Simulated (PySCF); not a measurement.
C6H11BF2

```yaml
atoms:
  - { symbol: C, position_ang: [-1.4723, -0.8547, -1.0245] }
  - { symbol: C, position_ang: [-1.0152, -0.0969, -0.0379] }
  - { symbol: C, position_ang: [-1.7535, 0.0727, 1.2518] }
  - { symbol: C, position_ang: [0.3059, 0.6504, -0.1342] }
  - { symbol: B, position_ang: [1.3918, -0.5073, -0.1754] }
  - { symbol: C, position_ang: [1.9091, -1.1495, 1.1546] }
  - { symbol: C, position_ang: [0.3203, 1.5732, -1.3410] }
  - { symbol: F, position_ang: [-0.6118, 2.5578, -1.2181] }
  - { symbol: F, position_ang: [1.5140, 2.2182, -1.4360] }
  - { symbol: H, position_ang: [-0.9412, -0.9873, -1.9504] }
  - { symbol: H, position_ang: [-2.4152, -1.3683, -0.9434] }
  - { symbol: H, position_ang: [-1.1262, -0.2288, 2.0897] }
  - { symbol: H, position_ang: [-2.6623, -0.5233, 1.2636] }
  - { symbol: H, position_ang: [-2.0191, 1.1202, 1.3914] }
  - { symbol: H, position_ang: [0.4036, 1.2919, 0.7463] }
  - { symbol: H, position_ang: [1.7832, -0.8946, -1.2089] }
  - { symbol: H, position_ang: [1.9555, -2.2357, 1.1021] }
  - { symbol: H, position_ang: [1.3502, -0.8741, 2.0453] }
  - { symbol: H, position_ang: [2.9380, -0.8208, 1.3113] }
  - { symbol: H, position_ang: [0.1398, 1.0678, -2.2998] }
```

Geometry: GFN2-xTB.

Method: PBE0/pcSseg-1, SCF density, gas phase, non-relativistic (PySCF).

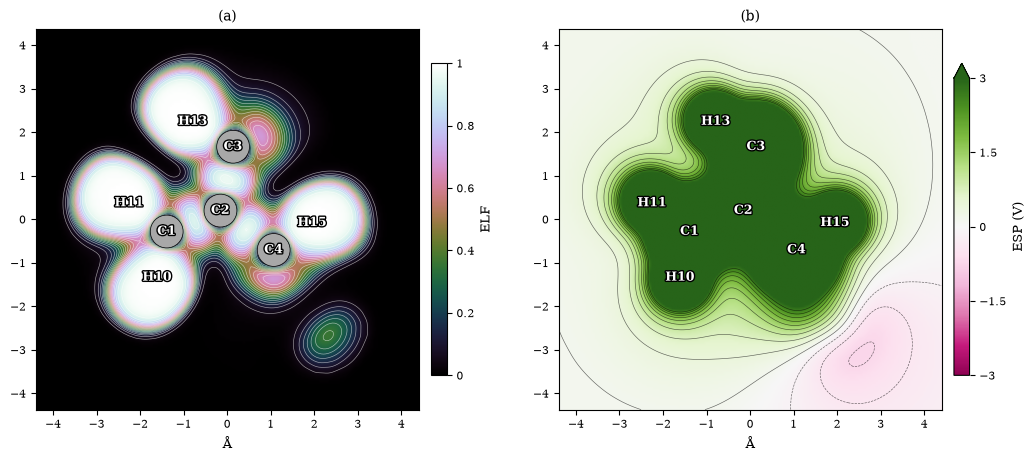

Figure 1. (a) electron localisation function; (b) electrostatic potential on the plane of atoms C2, C1 and H11. Grey discs cover the atomic cores in the ELF map.

Interpret the plot.

Answer. Atoms in the plane: C and H. C–C (1.33 Å): the ELF peaks at about 0.90 between the atoms (a multiple bond). C–H (1.08 Å): the ELF climbs to about 1 towards the hydrogen, as it does in any bond to H (an ordinary covalent bond to hydrogen). C–C (1.50 Å): the ELF peaks at about 0.95 between the atoms, as expected for localised, covalent bonding. In this plane, outside the dense part of the molecule, the potential is most negative (−0.7 V) near F9, which lies off the plane.

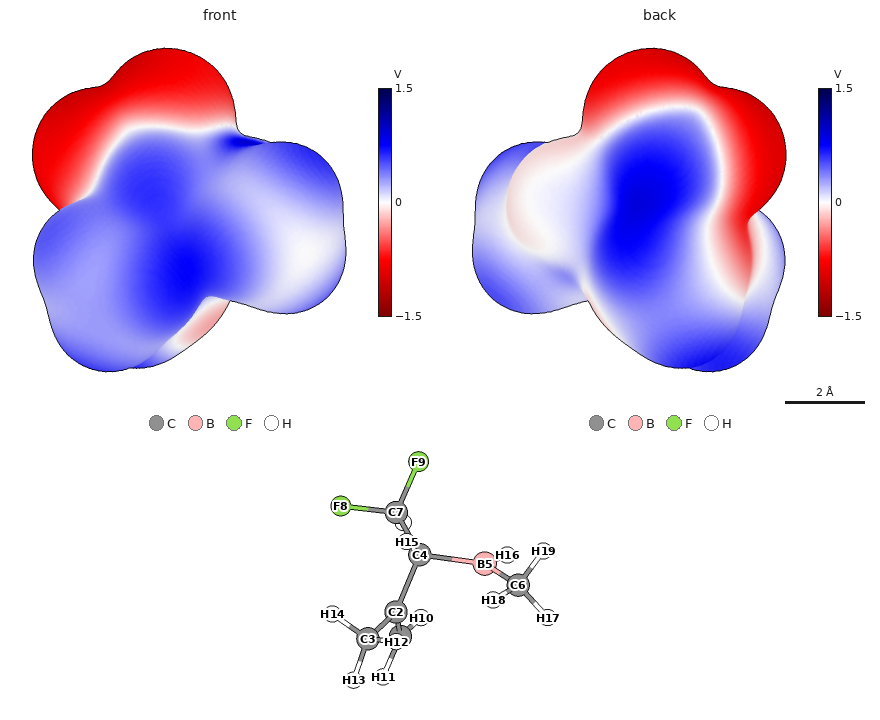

Figure 2. The electrostatic potential painted on the density surface at 0.001 e/bohr³, seen from the front and from behind; red is negative and blue positive. The bare structure is drawn below in the same view.

Which sites attract a positive test charge, and which a negative one?

Answer. A positive charge is drawn to the negative regions and a negative charge to the positive ones. The most negative region (about −1.0 V) lies over F8 and F9, the most positive (about +0.9 V) over B5, H10 and H20.

Time and hardware: the PBE0/pcSseg-1 NMR shielding run behind this (20 atoms in its input) took 2.1 min (wall time) on one thread of Intel Xeon at 2.5 GHz, with a peak memory of 1 GiB. The host was shared, so the time is rough.
